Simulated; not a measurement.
**O on V(110): change of the work function**

Aim: the work function of V(110) at several coverages of O (top site), and the dipole that each adsorbate carries.

Calculated with an electronic-structure code; plane-wave DFT, PBE, built-in PAW, in the first sound run; inputs show where later runs differ.

## 1. The starting structure

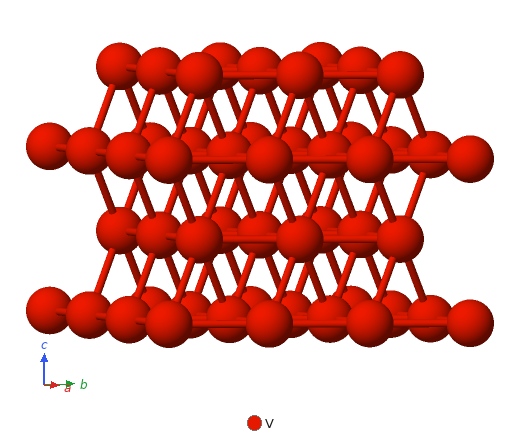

The cell as given, from the side, with the c axis up (vanadium red). 3×3×1 cells are drawn. Some periodic images of atoms are drawn too.

The cell holds 4 atoms: 4 V. Its edges and angles: a = 2.615 Å, b = 2.615 Å, c = 24.406 Å, α = 90.0°, β = 90.0°, γ = 70.5°. Vacuum lies along c.

## 2. The clean slab

The bare slab comes first, as the zero from which every change is counted. The two lowest layers are held at bulk places and the upper ones relax. The dipole correction removes the false field that a one-sided slab makes across the periodic vacuum, so each face gets a flat vacuum level of its own.

The input, input.yaml:

```yaml
crystal:
  lattice:
    - [2.1354624792, -1.51, 0.0]
    - [2.1354624792, 1.51, 0.0]
    - [0.0, 0.0, 24.4063874376]
  atoms:
    - { symbol: V, position: [0.0, 0.0, 0.368755926] }
    - { symbol: V, position: [0.5, 0.5, 0.4562519753] }
    - { symbol: V, position: [0.0, 0.0, 0.5437480247] }
    - { symbol: V, position: [0.5, 0.5, 0.631244074] }
kpoints:
  mp_grid: { grid: [12, 12, 1] }
hamiltonian:
  xc: pbe
scf:
  occupations: { method: fermi_dirac, width: 0.1 }
  convergence: { dr2_threshold: 1.0e-08 }
efield:
  axis: 3
  dipole_correction: true
  ramp_position: 0.97
  ramp_width: 0.06
relax:
  f_tol: 0.02
  max_steps: 60
  constraints: [{ sites: [0, 1] }]
output:
  write_potential: true
  write_density: true
  volumetric_format: npy
```

Launch:

```sh
dft run input.yaml --threads 4 --pin off --max-ram 12288MiB --backend cpu --events-out ev --progress --plain --runs-dir out
```

Numbers of over 12 decimals in the logs are rounded to 6 here.

The program printed:

```text
Engine: dft, x86_64-unknown-linux-gnu
Pseudopotentials: kind: paw
Pseudopotential: V, paw, valence charge 13, recommended cutoff 420 eV (normal), V.paw
Functional definition: PBE
  parameter kappa = 0.804
  parameter beta = 0.066725
  exchange = pbe_x(kappa = kappa, mu = beta*pi^2/3)
  correlation = pbe_c(beta = beta)
Crystal: 4 atoms, lattice volume = 157.399 Å³
Basis set: ecut = 420 eV, 3051 PW (Γ), exchange–correlation on 36×36×360 points (8 copies of the dense FFT grid, shifted against one another)
Bands: 32, of which v1, the nominal top of the filled ones, is band 26 counted from 1 (25 counted from 0)
Symmetry: 4 space group operations
k-points: 43 of 144
Non-local potential: V, projectors of the file, l = 0: 3, l = 1: 2, l = 2: 3, l = 3: 1
PAW form: soft (Blöchl's): semilocal exchange-correlation on the pseudo side does not see the compensation charge
PAW one-centre angular grid: V, 590 points (default); XC on 64 Gauss nodes
Initial density: superposition of atomic densities (neutral atoms: chi_scale 0, normalization atom), corrected by the library's trained network
Initial wavefunctions: pseudopotential atomic-orbital guess
Functional: x = pbe(κ = 0.804, μ = 0.219515), c = pbe(β = 0.066725)
SCF iter   1: F=—  HF=-11647.722970 eV  |F-HF|=—  |Δ(HF+E_count)|=         —  Δρ=5.17e-3  dr2=2.39e-1  ethr=1.77e-3  p=0.000 e·Å  D=2.37e-13 V/Å  ΔV_dip=-0.00 eV  dr2_dipole=4.30e-7  V_vac-E_F(+/−)=4.79/4.79 eV  ⟨swp⟩=7.5  Hψ=6163  notcnv=0
efield: sawtooth ramp at fractional position 0.9700 (set: `efield.ramp_position`, or a place that a band, a saddle search or an elastic batch's reference lends), width 0.0600; the density the first Hamiltonian is built on has a dipole p = 0.000 e·Å; the dipole correction subtracts the counter field D = 2.37e-13 V/Å, which shifts the + side's vacuum level by -0.00 eV against the − side's; the planar-averaged density in the ramp window peaks in size at 3.1e-5 e/Å³
preconditioner: auto → LDOS  [metal: Δε(μ)=0.005 eV  Ē_g=2.720 eV  σ=0.100 eV  W_gap=0.01  n_scr=16 (ndim 8)  ℏωp=13.2 eV  f_vac=0.577  D(μ)=7.21/eV (n_scr^D=66)  β→1.0]
SCF iter   2: F=—  HF=-11647.718350 eV  |F-HF|=—  |Δ(HF+E_count)|=   4.62e-3  Δρ=4.09e-3  dr2=4.12e-2  ethr=4.60e-4  p=0.000 e·Å  D=8.67e-6 V/Å  ΔV_dip=-0.00 eV  dr2_dipole=3.24e-7  V_vac-E_F(+/−)=4.73/4.73 eV  ⟨swp⟩=2.2  Hψ=2346  notcnv=0
SCF iter   3: F=—  HF=-11647.712178 eV  |F-HF|=—  |Δ(HF+E_count)|=   6.17e-3  Δρ=1.63e-3  dr2=5.49e-3  ethr=7.93e-5  p=-0.000 e·Å  D=-5.94e-5 V/Å  ΔV_dip=0.00 eV  dr2_dipole=2.00e-7  V_vac-E_F(+/−)=4.78/4.78 eV  ⟨swp⟩=2.9  Hψ=2799  notcnv=0
SCF iter   4: F=—  HF=-11647.711413 eV  |F-HF|=—  |Δ(HF+E_count)|=   7.65e-4  Δρ=2.50e-4  dr2=1.30e-4  ethr=1.06e-5  p=-0.000 e·Å  D=-5.15e-6 V/Å  ΔV_dip=0.00 eV  dr2_dipole=2.10e-7  V_vac-E_F(+/−)=4.77/4.77 eV  ⟨swp⟩=2.2  Hψ=1913  notcnv=0
SCF iter   5: F=—  HF=-11647.711527 eV  |F-HF|=—  |Δ(HF+E_count)|=   1.14e-4  Δρ=1.30e-4  dr2=3.74e-5  ethr=2.49e-7  p=-0.000 e·Å  D=-1.68e-5 V/Å  ΔV_dip=0.00 eV  dr2_dipole=3.95e-7  V_vac-E_F(+/−)=4.78/4.78 eV  ⟨swp⟩=3.3  Hψ=2770  notcnv=0
SCF iter   6: F=—  HF=-11647.711470 eV  |F-HF|=—  |Δ(HF+E_count)|=   5.71e-5  Δρ=5.82e-5  dr2=6.46e-6  ethr=7.20e-8  p=0.000 e·Å  D=1.79e-6 V/Å  ΔV_dip=-0.00 eV  dr2_dipole=5.22e-8  V_vac-E_F(+/−)=4.78/4.78 eV  ⟨swp⟩=2.0  Hψ=2040  notcnv=0
SCF iter   7: F=—  HF=-11647.711475 eV  |F-HF|=—  |Δ(HF+E_count)|=   5.24e-6  Δρ=1.38e-5  dr2=1.24e-6  ethr=1.24e-8  p=0.000 e·Å  D=3.04e-7 V/Å  ΔV_dip=-0.00 eV  dr2_dipole=8.55e-11  V_vac-E_F(+/−)=4.78/4.78 eV  ⟨swp⟩=2.3  Hψ=2051  notcnv=0
SCF iter   8: F=—  HF=-11647.711475 eV  |F-HF|=—  |Δ(HF+E_count)|=   2.24e-7  Δρ=8.88e-6  dr2=3.95e-7  ethr=2.38e-9  p=0.000 e·Å  D=1.63e-7 V/Å  ΔV_dip=-0.00 eV  dr2_dipole=6.42e-11  V_vac-E_F(+/−)=4.78/4.78 eV  ⟨swp⟩=2.1  Hψ=1782  notcnv=0
SCF iter   9: F=—  HF=-11647.711475 eV  |F-HF|=—  |Δ(HF+E_count)|=   6.78e-8  Δρ=2.33e-6  dr2=1.39e-8  ethr=7.59e-10  p=0.000 e·Å  D=7.57e-7 V/Å  ΔV_dip=-0.00 eV  dr2_dipole=5.58e-10  V_vac-E_F(+/−)=4.79/4.79 eV  ⟨swp⟩=1.9  Hψ=1608  notcnv=0
SCF iter  10: F=-11647.711475 eV  HF=-11647.711475 eV  |F-HF|=5.09e-9  |Δ(HF+E_count)|=   1.54e-8  Δρ=1.11e-6  dr2=2.58e-9  ethr=1.92e-11  p=-0.000 e·Å  D=-1.12e-7 V/Å  ΔV_dip=0.00 eV  dr2_dipole=3.00e-10  V_vac-E_F(+/−)=4.79/4.79 eV  ⟨swp⟩=10.0  Hψ=9052  notcnv=0
SCF 1 converged in 10 iterations: F = -11647.711475 eV  dr2 = 2.58e-9
  greatest PAW one-centre occupation: 1.000 electrons in one spin orbital (limit 2), on the V atom at site 2 (counted from 0), in its partial waves of l = 0
relax step   1: F+E_penalty+E_count = -11647.71147510 eV  Δ(F+E_penalty+E_count) = +0.000e0 eV  max|allowed force component| = 5.561e-1 eV/Å  Δτ_max = 0.0000 Å  (10 SCF iters, accepted)
Initial density: handed on by an earlier stage of this run
Initial wavefunctions: those handed on with the density
SCF iter   1: F=—  HF=-11647.873453 eV  |F-HF|=—  |Δ(HF+E_count)|=         —  Δρ=1.96e-2  dr2=4.06e0  ethr=3.10e-3  p=-0.000 e·Å  D=-1.35e-6 V/Å  ΔV_dip=0.00 eV  dr2_dipole=4.19e-1  V_vac-E_F(+/−)=4.81/4.81 eV  ⟨swp⟩=4.3  Hψ=3721  notcnv=0
efield: sawtooth ramp at fractional position 0.9700 (set: `efield.ramp_position`, or a place that a band, a saddle search or an elastic batch's reference lends), width 0.0600; the density the first Hamiltonian is built on has a dipole p = -0.000 e·Å; the dipole correction subtracts the counter field D = -1.35e-6 V/Å, which shifts the + side's vacuum level by +0.00 eV against the − side's; the planar-averaged density in the ramp window peaks in size at 5.7e-6 e/Å³
preconditioner: auto → LDOS  [metal: Δε(μ)=0.029 eV  Ē_g=2.817 eV  σ=0.100 eV  W_gap=0.07  n_scr=16 (ndim 8)  ℏωp=13.2 eV  f_vac=0.582  D(μ)=6.72/eV (n_scr^D=56)  β→1.0]
SCF iter   2: F=—  HF=-11647.786444 eV  |F-HF|=—  |Δ(HF+E_count)|=   8.70e-2  Δρ=7.00e-3  dr2=4.05e-1  ethr=3.10e-3  p=0.010 e·Å  D=1.11e-2 V/Å  ΔV_dip=-0.27 eV  dr2_dipole=5.04e-3  V_vac-E_F(+/−)=4.49/4.76 eV  ⟨swp⟩=2.0  Hψ=2039  notcnv=0
SCF iter   3: F=—  HF=-11647.765176 eV  |F-HF|=—  |Δ(HF+E_count)|=   2.13e-2  Δρ=2.20e-3  dr2=3.83e-2  ethr=7.78e-4  p=0.002 e·Å  D=2.51e-3 V/Å  ΔV_dip=-0.06 eV  dr2_dipole=4.66e-3  V_vac-E_F(+/−)=4.73/4.80 eV  ⟨swp⟩=2.2  Hψ=2069  notcnv=0
SCF iter   4: F=—  HF=-11647.760736 eV  |F-HF|=—  |Δ(HF+E_count)|=   4.44e-3  Δρ=8.00e-4  dr2=1.87e-3  ethr=7.36e-5  p=0.003 e·Å  D=3.95e-3 V/Å  ΔV_dip=-0.10 eV  dr2_dipole=2.94e-5  V_vac-E_F(+/−)=4.70/4.79 eV  ⟨swp⟩=3.2  Hψ=2665  notcnv=0
[...]
SCF iter   4: F=—  HF=-11647.767059 eV  |F-HF|=—  |Δ(HF+E_count)|=   8.22e-4  Δρ=2.58e-4  dr2=2.11e-4  ethr=9.11e-6  p=0.004 e·Å  D=4.48e-3 V/Å  ΔV_dip=-0.11 eV  dr2_dipole=1.99e-5  V_vac-E_F(+/−)=4.68/4.79 eV  ⟨swp⟩=3.2  Hψ=2446  notcnv=0
SCF iter   5: F=—  HF=-11647.767088 eV  |F-HF|=—  |Δ(HF+E_count)|=   2.82e-5  Δρ=9.68e-5  dr2=1.92e-5  ethr=4.05e-7  p=0.004 e·Å  D=4.36e-3 V/Å  ΔV_dip=-0.11 eV  dr2_dipole=1.54e-7  V_vac-E_F(+/−)=4.69/4.79 eV  ⟨swp⟩=2.5  Hψ=2200  notcnv=0
SCF iter   6: F=—  HF=-11647.767039 eV  |F-HF|=—  |Δ(HF+E_count)|=   4.84e-5  Δρ=3.08e-5  dr2=2.99e-6  ethr=3.70e-8  p=0.004 e·Å  D=4.23e-3 V/Å  ΔV_dip=-0.10 eV  dr2_dipole=1.12e-7  V_vac-E_F(+/−)=4.69/4.79 eV  ⟨swp⟩=2.2  Hψ=1907  notcnv=0
SCF iter   7: F=—  HF=-11647.767039 eV  |F-HF|=—  |Δ(HF+E_count)|=   2.98e-7  Δρ=1.92e-5  dr2=1.16e-6  ethr=5.75e-9  p=0.004 e·Å  D=4.17e-3 V/Å  ΔV_dip=-0.10 eV  dr2_dipole=7.90e-8  V_vac-E_F(+/−)=4.69/4.79 eV  ⟨swp⟩=2.0  Hψ=1804  notcnv=0
SCF iter   8: F=—  HF=-11647.767040 eV  |F-HF|=—  |Δ(HF+E_count)|=   2.44e-7  Δρ=7.94e-6  dr2=2.22e-7  ethr=2.24e-9  p=0.004 e·Å  D=4.13e-3 V/Å  ΔV_dip=-0.10 eV  dr2_dipole=2.44e-9  V_vac-E_F(+/−)=4.69/4.79 eV  ⟨swp⟩=2.1  Hψ=1693  notcnv=0
SCF iter   9: F=—  HF=-11647.767040 eV  |F-HF|=—  |Δ(HF+E_count)|=   3.36e-8  Δρ=1.72e-6  dr2=1.71e-8  ethr=4.28e-10  p=0.004 e·Å  D=4.10e-3 V/Å  ΔV_dip=-0.10 eV  dr2_dipole=1.27e-10  V_vac-E_F(+/−)=4.69/4.79 eV  ⟨swp⟩=2.0  Hψ=1751  notcnv=0
SCF iter  10: F=-11647.767040 eV  HF=-11647.767040 eV  |F-HF|=8.71e-10  |Δ(HF+E_count)|=   4.87e-9  Δρ=6.72e-7  dr2=1.46e-9  ethr=1.92e-11  p=0.004 e·Å  D=4.10e-3 V/Å  ΔV_dip=-0.10 eV  dr2_dipole=4.94e-11  V_vac-E_F(+/−)=4.69/4.79 eV  ⟨swp⟩=9.3  Hψ=8757  notcnv=0
SCF 3 converged in 10 iterations: F = -11647.767040 eV  dr2 = 1.46e-9
relax step   3: F+E_penalty+E_count = -11647.76703978 eV  Δ(F+E_penalty+E_count) = -6.393e-3 eV  max|allowed force component| = 2.959e-2 eV/Å  Δτ_max = 0.0581 Å  (10 SCF iters, accepted)
SCF iter   1: F=—  HF=-11647.767549 eV  |F-HF|=—  |Δ(HF+E_count)|=         —  Δρ=1.11e-3  dr2=1.07e-2  ethr=1.41e-4  p=0.004 e·Å  D=4.10e-3 V/Å  ΔV_dip=-0.10 eV  dr2_dipole=4.82e-4  V_vac-E_F(+/−)=4.69/4.79 eV  ⟨swp⟩=1.7  Hψ=2168  notcnv=0
efield: sawtooth ramp at fractional position 0.9700 (set: `efield.ramp_position`, or a place that a band, a saddle search or an elastic batch's reference lends), width 0.0600; the density the first Hamiltonian is built on has a dipole p = 0.004 e·Å; the dipole correction subtracts the counter field D = 4.10e-3 V/Å, which shifts the + side's vacuum level by -0.10 eV against the − side's; the planar-averaged density in the ramp window peaks in size at 3.9e-6 e/Å³
preconditioner: auto → LDOS  [metal: Δε(μ)=0.005 eV  Ē_g=2.795 eV  σ=0.100 eV  W_gap=0.01  n_scr=16 (ndim 8)  ℏωp=13.2 eV  f_vac=0.583  D(μ)=6.99/eV (n_scr^D=58)  β→1.0]
SCF iter   2: F=—  HF=-11647.767270 eV  |F-HF|=—  |Δ(HF+E_count)|=   2.79e-4  Δρ=3.83e-4  dr2=9.27e-4  ethr=2.05e-5  p=0.003 e·Å  D=3.42e-3 V/Å  ΔV_dip=-0.08 eV  dr2_dipole=7.76e-6  V_vac-E_F(+/−)=4.71/4.80 eV  ⟨swp⟩=1.0  Hψ=1720  notcnv=0
SCF iter   3: F=—  HF=-11647.767214 eV  |F-HF|=—  |Δ(HF+E_count)|=   5.64e-5  Δρ=1.32e-4  dr2=1.17e-4  ethr=1.78e-6  p=0.003 e·Å  D=3.93e-3 V/Å  ΔV_dip=-0.10 eV  dr2_dipole=7.02e-6  V_vac-E_F(+/−)=4.70/4.79 eV  ⟨swp⟩=2.9  Hψ=2496  notcnv=0
SCF iter   4: F=—  HF=-11647.767201 eV  |F-HF|=—  |Δ(HF+E_count)|=   1.24e-5  Δρ=3.63e-5  dr2=6.64e-6  ethr=2.25e-7  p=0.003 e·Å  D=3.85e-3 V/Å  ΔV_dip=-0.09 eV  dr2_dipole=8.02e-7  V_vac-E_F(+/−)=4.70/4.79 eV  ⟨swp⟩=2.3  Hψ=2013  notcnv=0
SCF iter   5: F=—  HF=-11647.767140 eV  |F-HF|=—  |Δ(HF+E_count)|=   6.14e-5  Δρ=1.09e-5  dr2=3.79e-7  ethr=1.28e-8  p=0.003 e·Å  D=3.86e-3 V/Å  ΔV_dip=-0.09 eV  dr2_dipole=4.07e-8  V_vac-E_F(+/−)=4.70/4.79 eV  ⟨swp⟩=2.1  Hψ=1808  notcnv=0
SCF iter   6: F=—  HF=-11647.767140 eV  |F-HF|=—  |Δ(HF+E_count)|=   3.87e-7  Δρ=3.23e-6  dr2=2.94e-8  ethr=7.29e-10  p=0.003 e·Å  D=3.88e-3 V/Å  ΔV_dip=-0.09 eV  dr2_dipole=1.49e-11  V_vac-E_F(+/−)=4.70/4.79 eV  ⟨swp⟩=2.1  Hψ=1817  notcnv=0
SCF iter   7: F=-11647.767140 eV  HF=-11647.767140 eV  |F-HF|=2.78e-9  |Δ(HF+E_count)|=   2.20e-8  Δρ=1.90e-6  dr2=9.38e-9  ethr=1.92e-11  p=0.003 e·Å  D=3.89e-3 V/Å  ΔV_dip=-0.09 eV  dr2_dipole=3.32e-10  V_vac-E_F(+/−)=4.70/4.79 eV  ⟨swp⟩=9.7  Hψ=8972  notcnv=0
SCF 4 converged in 7 iterations: F = -11647.767140 eV  dr2 = 9.38e-9
relax step   4: F+E_penalty+E_count = -11647.76714041 eV  Δ(F+E_penalty+E_count) = -1.006e-4 eV  max|allowed force component| = 5.380e-4 eV/Å  Δτ_max = 0.0078 Å  (7 SCF iters, accepted)
NSCF: frozen V_eff on 43 k-points
the band table was solved once a step of the walk had ended and its energy, with any forces and stress, was formed, with the checks that follow a solve (7187 applications of the Hamiltonian). They found nothing against the state; the energy, forces and stress were not computed again (output.eigenvalues in the input reference)
WARN: The input density's exchange-correlation potential varies sharply where the density is thin. Do not read a vacuum level from v_tot or v_xc, or from such a field of the output density. On a cell that repeats whose density bears no net charge and no dipole along the vacuum's axis use v_es (v_loc + v_h of the components); under efield.dipole_correction with no amplitude use v_es + v_field, which holds any external [...]
SCF converged after 7 iterations
Free energy (F): -11647.767140 eV
Harris-Foulkes:  -11647.767140 eV  (|F-HF|=2.78e-9)
Internal energy: -11647.538836 eV  (E = F + TS)
E sigma→0 (E₀):  -11647.652988 eV
Entropy (-TS):   -0.228304 eV (-57.076 meV/atom)
Fermi energy:    2.732027 eV
Dipole field:    D = 0.003863 V/Å  (p = 0.003360 e·Å, saw-weighted, corrected)
Work function:   Φ+ = 4.6991 eV   Φ− = 4.7933 eV
Levels:          The Fermi level and band energies are counted from a zero that moves with the ramp; work functions are not
--- Per-component energies (eV) ---
  E_band       = -1299.172344
  E_kinetic    = 1340.922270
  E_local      = -72367.313527  (includes V_loc(G=0)·N_el)
  E_nonlocal   = -179.140970
  E_hartree    = 35678.237882
  E_xc         = -518.672983
  E_vxc        = -657.245186  (∫ρ·V_xc dr)
  E_paw        = -4452.040345  (= ΣΔE_a)
  E_vpaw       = -792.878696  (= ΣTr[D̂ρ^β])
  E_aug_tail   = 0.001056  (compensation charges beyond the density's cutoff)
  E_efield     = 0.000006  (sawtooth field / dipole correction)
  E_vefield    = 0.012275  (∫n·V_field dr)
  E_ewald      = 28850.467774
  E_smearing   = -0.228304  (= −TS)
  E_closure    = -0.000000  (closes the sum)
  Σ components = -11647.767140   (vs F -11647.767140, Δ=0.00e0)
--- Forces (eV/Å), atoms counted from 1 ---
  atom   1  V      0.00000000     0.00000000     0.56659772
  atom   2  V     -0.00000000     0.00000000    -0.56615694
  atom   3  V     -0.00000000     0.00000000    -0.00053799
  atom   4  V      0.00000000     0.00000000     0.00014185
  max |Σ_I F_I| component: 4.47e-5 eV/Å
--- Band table (eV; the first three rows and the last of 43) ---
  k-point 0: bands = [... 22 lower, 2.3073, 2.4877, 2.5236, 3.0056, 3.0062, 3.1422, 3.2161, 4.0113, ... 2 higher]
  k-point 1: bands = [... 22 lower, 2.2552, 2.4617, 2.5296, 2.8708, 2.9855, 3.1411, 3.2520, 3.7202, ... 2 higher]
  k-point 2: bands = [... 22 lower, 2.1404, 2.3394, 2.4936, 2.5538, 2.7271, 3.0432, 3.4687, 3.5554, ... 2 higher]
  k-point 42: bands = [... 22 lower, 1.7050, 2.0457, 2.7250, 3.9432, 4.2407, 4.3045, 4.6264, 4.9361, ... 2 higher]
--- Relaxed structure (4 steps of the walk, 4 accepted, 0 SCFs on fresh bases) ---
  F+E_penalty+E_count = -11647.76714041 eV   max|allowed force component| = 5.380e-4 eV/Å
  atoms:
    - { symbol: V, position: [0.0, 0.0, 0.368756] }
    - { symbol: V, position: [0.500000, 0.500000, 0.4562519753] }
    - { symbol: V, position: [-1.5947388854271546e-18, -1.5947388854271546e-18, 0.542072] }
    - { symbol: V, position: [0.500000, 0.500000, 0.622915] }
```

Wall time 33 s (4 threads of Intel Xeon Platinum 8259CL at 2.50GHz (Skylake/Cascade Lake), shared host); peak memory 0.59 GiB.

This run has no spin polarisation, although V can carry a moment.

Step by step:

| step | energy less that of the first step (eV) | largest force component (eV/Å) |
| --- | --- | --- |
| 1 | 0.0000 | 0.5561 |
| 2 | -0.0492 | 0.2232 |
| 3 | -0.0556 | 0.0296 |
| 4 | -0.0557 | 0.0005 |

Forces are held to the 4 operations that the run works with; a distortion that breaks them can't arise in this run.

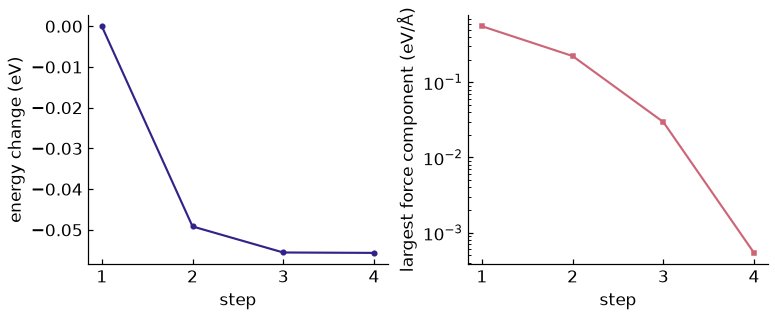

Energy and largest force along the relaxation.

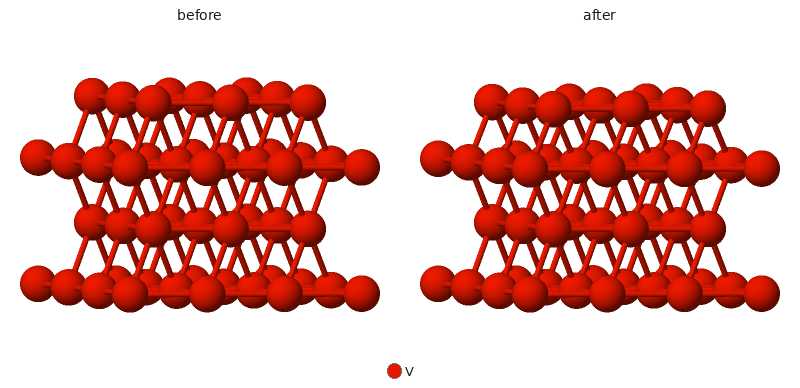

The structure before and after the relaxation, drawn at the same scale.

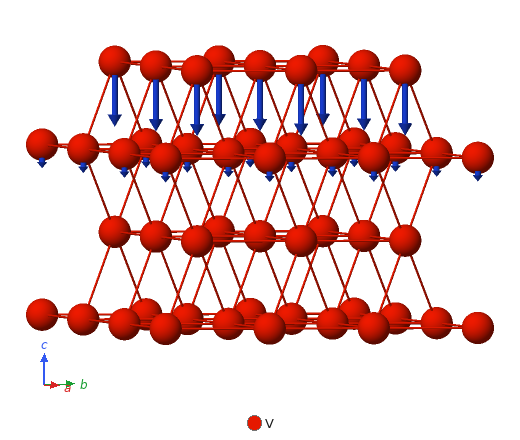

Displacements in the relaxation, exaggerated; the longest in the cell stands for 0.20 Å. 3×3×1 cells are drawn. Some periodic images of atoms are drawn too.

The atoms that moved most (Å):

| atom | dx | dy | dz | length |
| --- | --- | --- | --- | --- |
| V4 | 0.000 | 0.000 | -0.203 | 0.203 |
| V3 | 0.000 | 0.000 | -0.041 | 0.041 |

Final coordinates:

```xyz
4
Lattice="2.1355 -1.5100 0.0000 2.1355 1.5100 0.0000 0.0000 0.0000 24.4064" Properties=species:S:1:pos:R:3
V     0.0000    0.0000    9.0000
V     2.1355    0.0000   11.1355
V     0.0000    0.0000   13.2300
V     2.1355    0.0000   15.2031
```

This step gave:

```yaml
energy_at_zero_smearing: -11647.6530 eV
work_function_upper_face: 4.699 eV
work_function_lower_face: 4.793 eV
dipole_along_the_normal: 0.003360 e·Å
step_between_the_vacuum_levels: -0.09428 eV
```

Running mean over 2.135 Å of the planar mean; the ramp of the sawtooth is left out. Table of electron's electrostatic potential energy less the Fermi level by z:

```csv
z (Å),electron's electrostatic potential energy less the Fermi level (eV)
4,4.79
6,4.66
8,-3.01
10,-7.76
12,-8.01
14,-8.88
16,-4.63
18,4.48
20,4.70
```

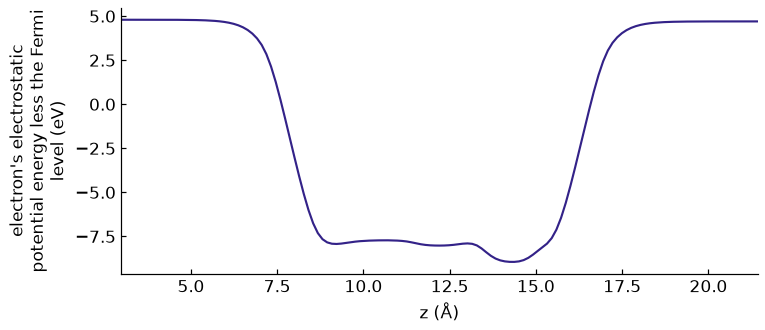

Electron's electrostatic potential energy less the Fermi level, plotted against z.

The relaxation took 4 steps and lowered the energy by 0.056 eV; the largest force on the free atoms ends at 5.4e-4 eV/Å.

The work function of the upper face is 4.70 eV.

[end of part 1 of 5]

[Logs are printed without paths, hosts, clocks, repeated set-up lines and the standing remarks that a program may print on its own settings, such as how far it seeks lower states.]

[Hosts, paths, dates, database ids (printed as entryN), source tags and the programs' standing remarks are cut or masked in the printed files.]

[Maps of the electrostatic potential energy from the program leave out the sawtooth potential of an applied field or a dipole correction, so their vacuum need not be flat; planar profiles and work functions include it.]
